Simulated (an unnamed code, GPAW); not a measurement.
# Mg/Ir(111) in an electric field, part 2 of 3

How does Mg/Ir(111) screen a perpendicular field?

GPAW 26.7.0 and the unnamed code; unnamed-code plane waves; slab in vacuum with a dipole correction, relaxation (the session's first sound run).

So far: The structure; Relaxation.

## (2) Relaxation (continued)

The valence density, planar mean oscillates, so the rows of the table below give means over windows of 2.28 Å about each position, cut where the curve ends. Its maxima inside the range that stand out by 2 % of the span (Å: e/Å³): 8.0: 2.21, 10.2: 2.22, 12.4: 2.21, 14.7: 2.21, 17.4: 2.11. Its minima: 9.1: 0.383, 11.4: 0.383, 13.5: 0.370, 16.4: 0.127.

The valence density, planar mean by z; means over each step:

| z (Å) | valence density, planar mean (e/Å³) |
| --- | --- |
| 3.42 | 4.6e-5 |
| 5.70 | 0.0239 |
| 7.98 | 1.15 |
| 10.26 | 1.18 |
| 12.54 | 1.18 |
| 14.82 | 1.14 |
| 17.10 | 0.665 |
| 19.38 | 0.0255 |
| 21.66 | 1.5e-4 |

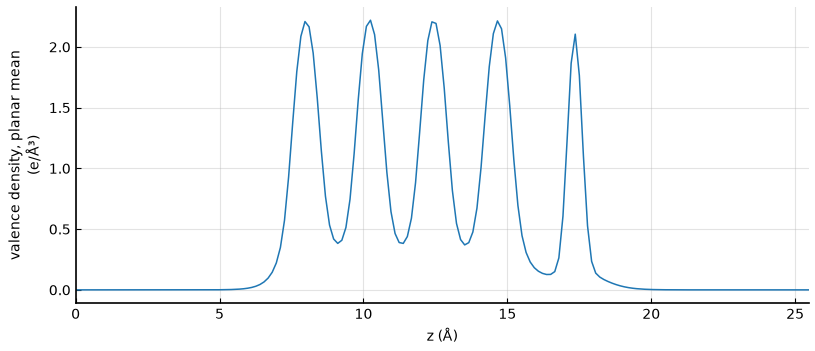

Valence density, planar mean against z.

The relaxation lowered the energy of the cell by 0.0936 eV.

## (3) The slab's potential

With the geometry fixed, the planar mean of the potential gives the vacuum level on each side.

This step: GPAW, PAW setups; slab in vacuum (GPAW 26.7.0).

Input file run.py:

```python
import json
import numpy as np
from ase import Atoms
from gpaw import GPAW, PW

slab = Atoms(
    ['Ir', 'Ir', 'Ir', 'Ir', 'Mg'],
    positions=[
        [0.00000, 0.00000, 8.00000],
        [1.35765, 0.78384, 10.21703],
        [2.71529, 1.56767, 12.43884],
        [0.00000, 0.00000, 14.67197],
        [0.00000, 0.00000, 17.34497]],
    cell=[[2.71529, 0.0, 0.0], [1.35765, 2.35151, 0.0], [0.0, 0.0, 25.61208]],
    pbc=[True, True, False])

slab.calc = GPAW(mode=PW(400), xc='PBE', kpts={'size': (13, 13, 1), 'gamma': True},
                 occupations={'name': 'fermi-dirac', 'width': 0.1}, nbands='140%',
                 convergence={'density': 1e-05}, maxiter=200,
                 poissonsolver={'dipolelayer': 'xy'},
                 symmetry={'tolerance': 1e-3}, txt='slab.txt')
result = {}
energy = slab.get_potential_energy()
fermi = slab.calc.get_fermi_level()
v = slab.calc.get_electrostatic_potential().mean((0, 1)) - fermi
n = slab.calc.get_pseudo_density().mean((0, 1))
L = slab.cell[2, 2]
z = np.arange(len(v)) * L / len(v)
low, high = slab.positions[:, 2].min(), slab.positions[:, 2].max()
below, above = np.interp([low - 5.8, high + 5.8], z, v)
slopes = [np.interp(x, z, np.gradient(v, z)) for x in (low - 5.8, high + 5.8)]
eps = np.array([[slab.calc.get_eigenvalues(k, s) for k in range(len(slab.calc.get_ibz_k_points()))]
                for s in range(slab.calc.get_number_of_spins())]) - fermi
top, bottom = eps[eps < 0].max(), eps[eps > 0].min()
dipole = slab.get_dipole_moment()[2]
print(f'energy {energy:.4f} eV, Fermi level {fermi:.4f} eV, dipole {dipole:.5f} e A')
print(f'potential 5.8 A off the faces, from the Fermi level: lower {below:.4f} eV, upper {above:.4f} eV')
print(f'slope of the potential there: lower {slopes[0]:.5f}, upper {slopes[1]:.5f} eV/A')
print(f'nearest levels on the mesh: {top:.4f} and {bottom:.4f} eV')
print('magnetic moment', round(slab.get_magnetic_moment(), 3))
result.update(energy=energy, fermi=fermi, dipole=dipole, below=below, above=above, slopes=slopes, edges=[top, bottom],
              z=z.tolist(), v=v.tolist(), n=n.tolist(), positions=slab.positions.tolist(),
              forces=slab.get_forces(apply_constraint=False).tolist(), moments=slab.get_magnetic_moments().tolist())
json.dump(result, open('result.json', 'w'))
```

Command:

```sh
OMP_NUM_THREADS=1 OPENBLAS_NUM_THREADS=2 python run.py
```

Numbers of over 12 decimals in the logs are rounded to 6 here.

Log:

```text
energy -37.1440 eV, Fermi level 3.1271 eV, dipole 0.05625 e A
potential 5.8 A off the faces, from the Fermi level: lower 5.4943 eV, upper 3.9054 eV
slope of the potential there: lower -0.00016, upper 0.00014 eV/A
nearest levels on the mesh: -0.0331 and 0.0155 eV
magnetic moment 0.0
```

Numbers from this step:

| Item | Value |
| --- | --- |
| dipole along the normal | 0.05625 e·Å |
| levels nearest the Fermi level on the mesh | -0.03313, 0.01552 eV from the Fermi level |
| upper work function | 3.905 eV |
| lower work function | 5.494 eV |

The electrostatic potential energy of an electron (without an applied field's), less the Fermi level, planar mean oscillates, so the rows of the table below give means over windows of 2.24 Å about each position, cut where the curve ends. Its maxima inside the range that stand out by 2 % of the span (Å: eV): 0.5: 5.49, 9.1: -1.80, 11.3: -1.99, 13.6: -1.67, 16.0: 1.70. Its minima: 8.0: -30.9, 10.2: -31.4, 12.5: -31.2, 14.6: -30.7, 17.4: -14.8.

Electrostatic potential energy of an electron (without an applied field's), less the Fermi level, planar mean against z; means over each step:

| z (Å) | electrostatic potential energy of an electron (without an applied field's), less the Fermi level, planar mean (eV) |
| --- | --- |
| 1.12 | 5.43 |
| 3.36 | 5.49 |
| 5.60 | 5.08 |
| 7.84 | -13.6 |
| 10.08 | -14.8 |
| 12.32 | -14.8 |
| 14.56 | -14.1 |
| 16.80 | -5.82 |
| 19.04 | 1.79 |
| 21.28 | 3.89 |
| 23.52 | 3.91 |

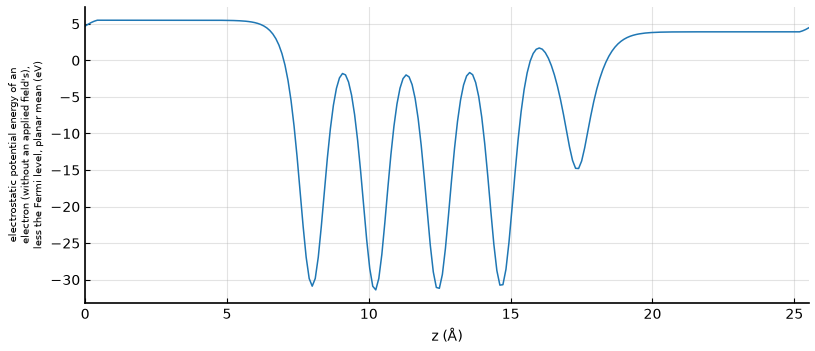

Electrostatic potential energy of an electron (without an applied field's), less the Fermi level, planar mean, plotted against z.

The pseudo valence density, planar mean oscillates, so the rows of the table below give means over windows of 2.35 Å about each position, cut where the curve ends. Its maxima inside the range that stand out by 2 % of the span (Å: e/Å³): 7.9: 2.18, 10.2: 2.28, 12.4: 2.25, 14.7: 2.24, 17.3: 2.11. Its minima: 9.2: 0.385, 11.3: 0.378, 13.4: 0.380, 16.4: 0.126.

The pseudo valence density, planar mean by z; means over each step:

| z (Å) | pseudo valence density, planar mean (e/Å³) |
| --- | --- |
| 3.53 | 6.6e-5 |
| 5.88 | 0.0424 |
| 8.23 | 1.01 |
| 10.58 | 1.03 |
| 12.93 | 1.03 |
| 15.28 | 0.908 |
| 17.63 | 0.632 |
| 19.98 | 0.00861 |
| 22.33 | 3.0e-5 |

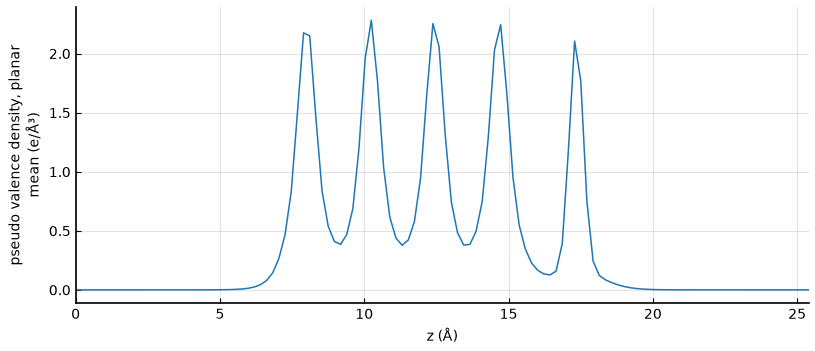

Pseudo valence density, planar mean against z.

Force by atom:

| atom | x (eV/Å) | y (eV/Å) | z (eV/Å) | size |
| --- | --- | --- | --- | --- |
| Ir1 | 0.000 | 0.000 | 0.198 | 0.198 |
| Ir2 | 0.000 | 0.000 | -0.169 | 0.169 |
| Ir3 | 0.000 | 0.000 | -0.004 | 0.004 |
| Ir4 | 0.000 | 0.000 | -0.026 | 0.026 |
| Mg5 | 0.000 | 0.000 | -0.004 | 0.004 |

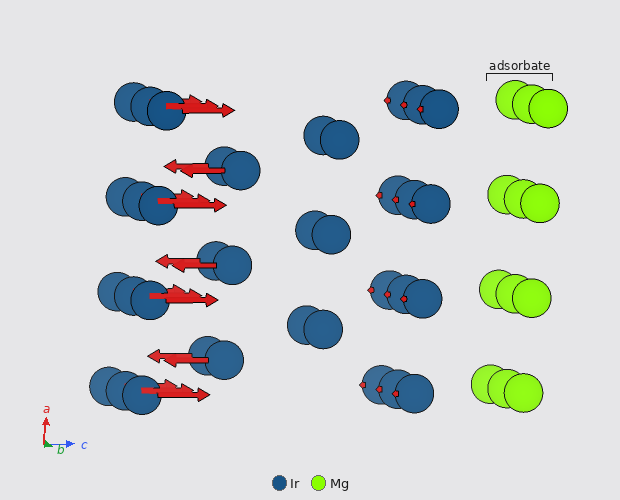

Force as arrows, the longest 0.198 eV/Å. 3×2×1 cells are drawn. Some periodic images of atoms are drawn too.

The potential is flat to 1.6e-4 eV/Å where it is read, so the vacuum is wide enough. The geometry is the other program's minimum; here the largest force on a free atom is 0.026 eV/Å.

## (4) In a field

A uniform field along the normal polarises the slab; the atoms stay fixed, so this is the electronic response alone.

Changes to run.py since step 3:

```diff
@@ -4,2 +4,3 @@
 from gpaw import GPAW, PW
+from gpaw.external import ConstantElectricField
 
@@ -20,2 +21,3 @@
                  poissonsolver={'dipolelayer': 'xy'},
+                 external=ConstantElectricField(-0.2, [0, 0, 1]),
                  symmetry={'tolerance': 1e-3}, txt='slab.txt')
```

Log:

```text
energy -37.1417 eV, Fermi level 3.1314 eV, dipole -0.03432 e A
potential 5.8 A off the faces, from the Fermi level: lower 4.2060 eV, upper 5.1787 eV
slope of the potential there: lower -0.00012, upper 0.00018 eV/A
nearest levels on the mesh: -0.0324 and 0.0150 eV
magnetic moment 0.0
```

Numbers from this step:

```yaml
dipole_along_the_normal: -0.03432 e·Å
levels_nearest_the_fermi_level_on_the_mesh: -0.03241, 0.01502 eV from the Fermi level
potential_below_the_slab_the_applied_field_s_own_ramp_left_out: 4.206 eV from the Fermi level
potential_above_the_slab_the_applied_field_s_own_ramp_left_out: 5.179 eV from the Fermi level
```

The electrostatic potential energy of an electron (without an applied field's), less the Fermi level, planar mean oscillates, so the rows of the table below give means over windows of 2.24 Å about each position, cut where the curve ends. Its maxima inside the range that stand out by 2 % of the span (Å: eV): 9.1: -2.54, 11.3: -2.29, 13.6: -1.52, 16.0: 2.34. Its minima: 8.0: -31.8, 10.2: -31.9, 12.5: -31.2, 14.6: -30.4, 17.4: -13.9.

Electrostatic potential energy of an electron (without an applied field's), less the Fermi level, planar mean against z; means over each step:

| z (Å) | electrostatic potential energy of an electron (without an applied field's), less the Fermi level, planar mean (eV) |
| --- | --- |
| 1.12 | 4.25 |
| 3.36 | 4.21 |
| 5.60 | 3.82 |
| 7.84 | -14.6 |
| 10.08 | -15.3 |
| 12.32 | -14.9 |
| 14.56 | -13.8 |
| 16.80 | -5.02 |
| 19.04 | 2.97 |
| 21.28 | 5.17 |
| 23.52 | 5.18 |

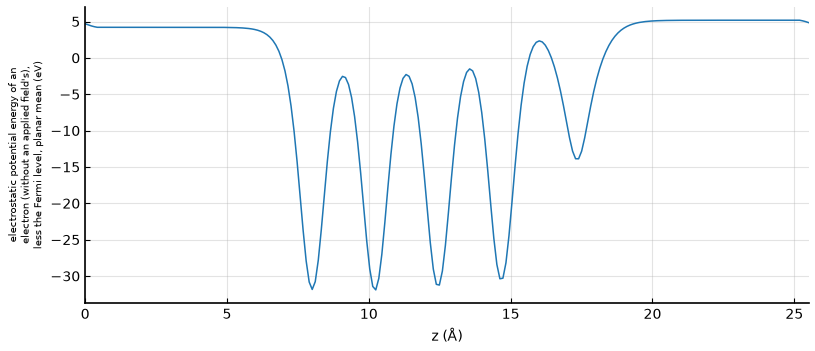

Electrostatic potential energy of an electron (without an applied field's), less the Fermi level, planar mean, plotted against z.

Force by atom:

| atom | x (eV/Å) | y (eV/Å) | z (eV/Å) | size |
| --- | --- | --- | --- | --- |
| Ir1 | 0.000 | 0.000 | 0.203 | 0.203 |
| Ir2 | 0.000 | 0.000 | -0.171 | 0.171 |
| Ir3 | 0.000 | 0.000 | -0.005 | 0.005 |
| Ir4 | 0.000 | 0.000 | -0.018 | 0.018 |
| Mg5 | 0.000 | 0.000 | -0.009 | 0.009 |

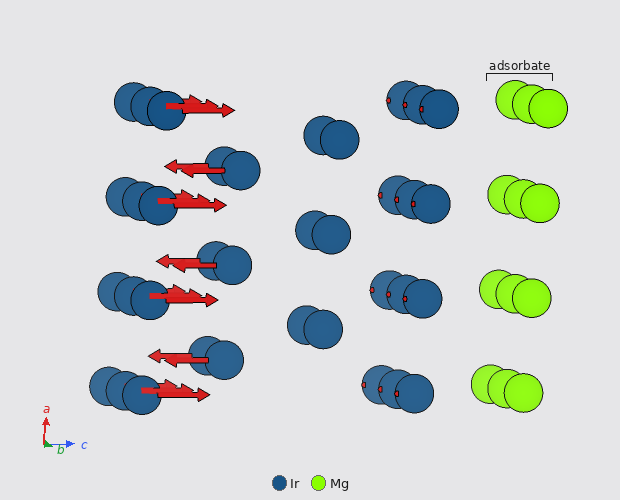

Force as arrows, the longest 0.203 eV/Å. 3×2×1 cells are drawn. Some periodic images of atoms are drawn too.

The dipole is now -0.0343 e Å, against 0.056 in the run without a field.

## (5) In a field

Changes to run.py since step 4:

```diff
@@ -21,3 +21,3 @@
                  poissonsolver={'dipolelayer': 'xy'},
-                 external=ConstantElectricField(-0.2, [0, 0, 1]),
+                 external=ConstantElectricField(-0.1, [0, 0, 1]),
                  symmetry={'tolerance': 1e-3}, txt='slab.txt')
```

Log:

```text
energy -37.1406 eV, Fermi level 3.1298 eV, dipole 0.01095 e A
potential 5.8 A off the faces, from the Fermi level: lower 4.8502 eV, upper 4.5400 eV
slope of the potential there: lower -0.00012, upper 0.00014 eV/A
nearest levels on the mesh: -0.0326 and 0.0151 eV
magnetic moment 0.0
```

This step gave:

```
dipole along the normal                                         : 0.01095 e·Å
levels nearest the Fermi level on the mesh                      : -0.03257, 0.01511 eV from the Fermi level
potential below the slab, the applied field's own ramp left out : 4.850 eV from the Fermi level
potential above the slab, the applied field's own ramp left out : 4.540 eV from the Fermi level
```

The electrostatic potential energy of an electron (without an applied field's), less the Fermi level, planar mean oscillates, so the rows of the table below give means over windows of 2.24 Å about each position, cut where the curve ends. Its maxima inside the range that stand out by 2 % of the span (Å: eV): 9.1: -2.17, 11.3: -2.14, 13.6: -1.59, 16.0: 2.01. Its minima: 8.0: -31.4, 10.2: -31.7, 12.5: -31.2, 14.6: -30.6, 17.4: -14.3.

Table of electrostatic potential energy of an electron (without an applied field's), less the Fermi level, planar mean by z; means over each step:

| z (Å) | electrostatic potential energy of an electron (without an applied field's), less the Fermi level, planar mean (eV) |
| --- | --- |
| 1.12 | 4.84 |
| 3.36 | 4.85 |
| 5.60 | 4.45 |
| 7.84 | -14.1 |
| 10.08 | -15.1 |
| 12.32 | -14.8 |
| 14.56 | -14.0 |
| 16.80 | -5.42 |
| 19.04 | 2.38 |
| 21.28 | 4.53 |
| 23.52 | 4.54 |

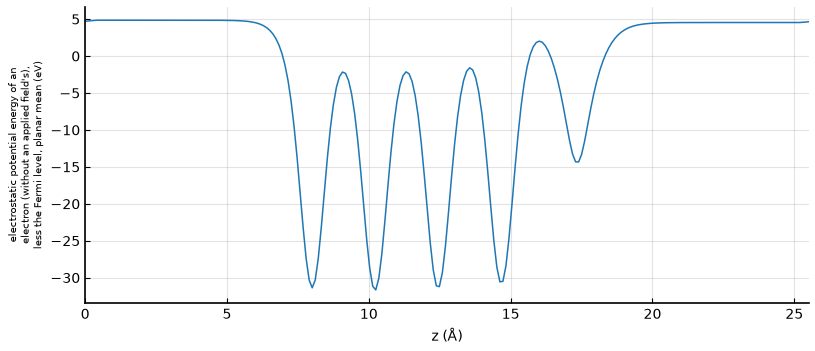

Electrostatic potential energy of an electron (without an applied field's), less the Fermi level, planar mean, plotted against z.

Force by atom:

| atom | x (eV/Å) | y (eV/Å) | z (eV/Å) | size |
| --- | --- | --- | --- | --- |
| Ir1 | 0.000 | 0.000 | 0.198 | 0.198 |
| Ir2 | 0.000 | 0.000 | -0.172 | 0.172 |
| Ir3 | 0.000 | 0.000 | -0.006 | 0.006 |
| Ir4 | 0.000 | 0.000 | -0.023 | 0.023 |
| Mg5 | 0.000 | 0.000 | -0.007 | 0.007 |

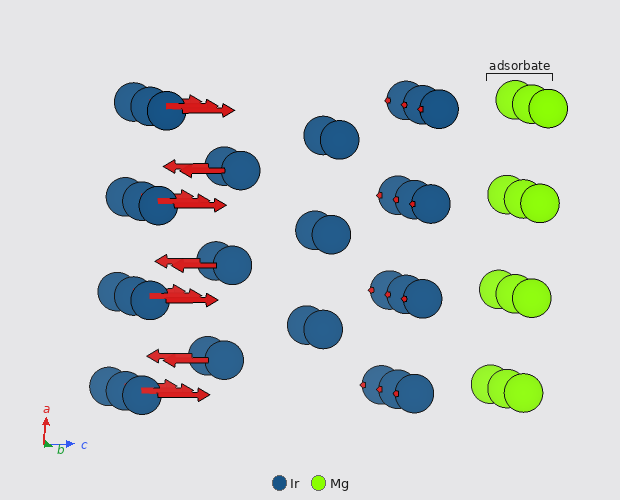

Force as arrows, the longest 0.198 eV/Å. 3×2×1 cells are drawn. Some periodic images of atoms are drawn too.

The dipole is now 0.0109 e Å, against 0.056 in the run without a field.

## (6) In a field

Changes to run.py since step 5:

```diff
@@ -21,3 +21,3 @@
                  poissonsolver={'dipolelayer': 'xy'},
-                 external=ConstantElectricField(-0.1, [0, 0, 1]),
+                 external=ConstantElectricField(-0.05, [0, 0, 1]),
                  symmetry={'tolerance': 1e-3}, txt='slab.txt')
```

Log:

```text
energy -37.1417 eV, Fermi level 3.1284 eV, dipole 0.03347 e A
potential 5.8 A off the faces, from the Fermi level: lower 5.1716 eV, upper 4.2230 eV
slope of the potential there: lower -0.00015, upper 0.00012 eV/A
nearest levels on the mesh: -0.0330 and 0.0154 eV
magnetic moment 0.0
```

## (7) In a field

Changes to run.py since step 6:

```diff
@@ -21,3 +21,3 @@
                  poissonsolver={'dipolelayer': 'xy'},
-                 external=ConstantElectricField(-0.05, [0, 0, 1]),
+                 external=ConstantElectricField(0.05, [0, 0, 1]),
                  symmetry={'tolerance': 1e-3}, txt='slab.txt')
```

Log:

```text
energy -37.1474 eV, Fermi level 3.1251 eV, dipole 0.07861 e A
potential 5.8 A off the faces, from the Fermi level: lower 5.8172 eV, upper 3.5893 eV
slope of the potential there: lower -0.00017, upper 0.00010 eV/A
nearest levels on the mesh: -0.0334 and 0.0157 eV
magnetic moment 0.0
```

The electrostatic potential energy of an electron (without an applied field's), less the Fermi level, planar mean oscillates, so the rows of the table below give means over windows of 2.35 Å about each position, cut where the curve ends. Its maxima inside the range that stand out by 2 % of the span (Å: eV): 0.5: 5.82, 9.1: -1.61, 11.3: -1.92, 13.6: -1.70, 16.0: 1.54. Its minima: 8.0: -30.6, 10.2: -31.3, 12.5: -31.2, 14.6: -30.8, 17.4: -15.0.

Electrostatic potential energy of an electron (without an applied field's), less the Fermi level, planar mean against z; means over each step:

| z (Å) | electrostatic potential energy of an electron (without an applied field's), less the Fermi level, planar mean (eV) |
| --- | --- |
| 1.18 | 5.73 |
| 3.53 | 5.82 |
| 5.88 | 4.83 |
| 8.23 | -13.4 |
| 10.58 | -14.4 |
| 12.93 | -14.5 |
| 15.28 | -12.0 |
| 17.63 | -6.35 |
| 19.98 | 3.31 |
| 22.33 | 3.59 |
| 24.68 | 3.64 |

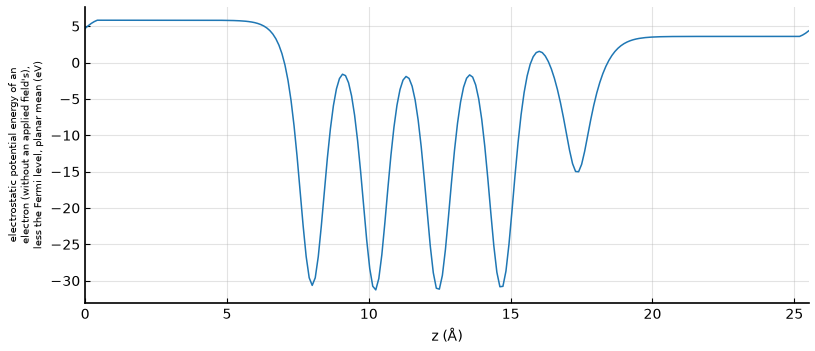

Electrostatic potential energy of an electron (without an applied field's), less the Fermi level, planar mean, plotted against z.

## (8) In a field

Changes to run.py since step 7:

```diff
@@ -21,3 +21,3 @@
                  poissonsolver={'dipolelayer': 'xy'},
-                 external=ConstantElectricField(0.05, [0, 0, 1]),
+                 external=ConstantElectricField(0.1, [0, 0, 1]),
                  symmetry={'tolerance': 1e-3}, txt='slab.txt')
```

Log:

```text
energy -37.1519 eV, Fermi level 3.1234 eV, dipole 0.10118 e A
potential 5.8 A off the faces, from the Fermi level: lower 6.1404 eV, upper 3.2728 eV
slope of the potential there: lower -0.00016, upper 0.00008 eV/A
nearest levels on the mesh: -0.0336 and 0.0158 eV
magnetic moment 0.0
```

The electrostatic potential energy of an electron (without an applied field's), less the Fermi level, planar mean oscillates, so the rows of the table below give means over windows of 2.35 Å about each position, cut where the curve ends. Its maxima inside the range that stand out by 2 % of the span (Å: eV): 1.0: 6.14, 9.1: -1.42, 11.3: -1.84, 13.6: -1.74, 16.0: 1.38. Its minima: 8.0: -30.4, 10.2: -31.1, 12.5: -31.2, 14.6: -30.9, 17.4: -15.2.

The electrostatic potential energy of an electron (without an applied field's), less the Fermi level, planar mean by z; means over each step:

| z (Å) | electrostatic potential energy of an electron (without an applied field's), less the Fermi level, planar mean (eV) |
| --- | --- |
| 1.18 | 6.03 |
| 3.53 | 6.14 |
| 5.88 | 5.15 |
| 8.23 | -13.2 |
| 10.58 | -14.2 |
| 12.93 | -14.5 |
| 15.28 | -12.2 |
| 17.63 | -6.60 |
| 19.98 | 3.00 |
| 22.33 | 3.27 |
| 24.68 | 3.34 |

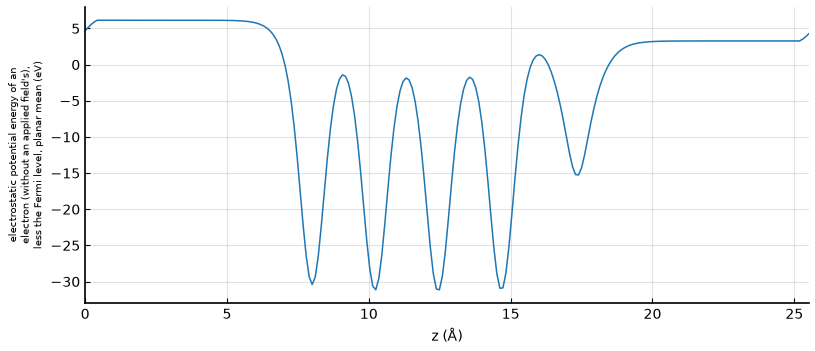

Electrostatic potential energy of an electron (without an applied field's), less the Fermi level, planar mean against z.

The dipole is now 0.101 e Å, against 0.056 in the run without a field.

## (9) In a field

Changes to run.py since step 8:

```diff
@@ -21,3 +21,3 @@
                  poissonsolver={'dipolelayer': 'xy'},
-                 external=ConstantElectricField(0.1, [0, 0, 1]),
+                 external=ConstantElectricField(0.2, [0, 0, 1]),
                  symmetry={'tolerance': 1e-3}, txt='slab.txt')
```

Log:

```text
energy -37.1643 eV, Fermi level 3.1188 eV, dipole 0.14628 e A
potential 5.8 A off the faces, from the Fermi level: lower 6.7881 eV, upper 2.6425 eV
slope of the potential there: lower -0.00018, upper 0.00006 eV/A
nearest levels on the mesh: -0.0340 and 0.0161 eV
magnetic moment 0.0
```

The dipole is now 0.146 e Å, against 0.056 in the run without a field.

[end of part 2 of 3]

[Logs are printed without paths, hosts, clocks, repeated set-up lines and the standing remarks that a program may print on its own settings, such as how far it seeks lower states.]

[Hosts, paths, dates, database ids (printed as entryN), source tags and the programs' standing remarks are cut or masked in the printed files.]
